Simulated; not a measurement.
Single-point calculation, with input and output: BiP

System: BiP (Pm-3m, 2 atoms in the cell).
Method: DFT, r2SCAN, plane waves, PAW.

The structure was built on a prototype by a generator; it need not be a known phase.

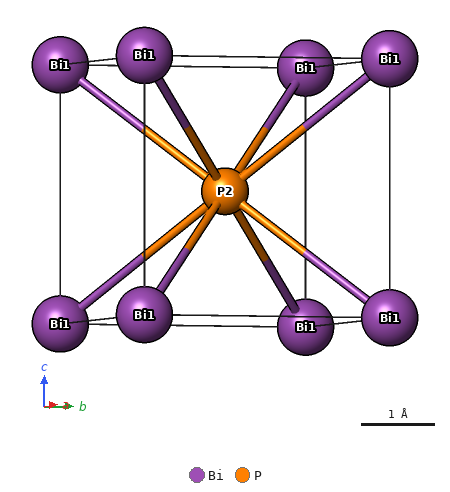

Figure 1. The structure as given in the input (ball-and-stick view of the cell of the calculation, seen at an oblique angle; atoms are numbered from 1 in the order of the input).

## Input
```yaml
crystal:
  lattice:
    - [3.5737580947, 0.0, 0.0]
    - [0.0, 3.5737580947, 0.0]
    - [0.0, 0.0, 3.5737580947]
  atoms:
    - { symbol: Bi, position: [0.0, 0.0, 0.0], spin: 2.0 }
    - { symbol: P, position: [0.5, 0.5, 0.5] }
basis:
  ecutwfc: 500
  ecutrho_ratio: 4
kpoints:
  mp_grid: { grid: [10, 10, 10] }
hamiltonian:
  xc: r2scan
scf:
  occupations: { method: gaussian, width: 0.05 }
  max_iter: 75
output:
  forces: true
  stress: true
```

Hardware: 2 threads of Arm Neoverse V1, 24 GiB of memory available, shared host.

Launched with:
```bash
dft run input.yaml --threads 2 --pin off --max-ram 2662MiB --backend cpu --events-out ev --progress --plain --runs-dir out
```

## Output
```
Error: inconsistent input (magnetization.spin_polarized): false but per-atom `spin:`, `per_species`, `initial_magnetization`, `magnetic_field`, or `spin_locking` is set
```

## Outcome

```tsv
quantity	value
outcome	refused by the program
space group (tolerance 0.01 Å)	Pm-3m (221)
```

## What went wrong

This input holds a deliberate fault: a moment without spin polarisation (`magnetization` and `crystal.atoms[0].spin`). The program refused the input: “inconsistent input (magnetization.spin_polarized): false but per-atom `spin:`, `per_species`, `initial_magnetization`, `magnetic_field`, or `spin_locking` is set”

Cost: the run behind this (2 atoms in its input) lasted 0.03 s of wall time on 2 threads of Arm Neoverse V1. The machine was shared, and the program was a development build.
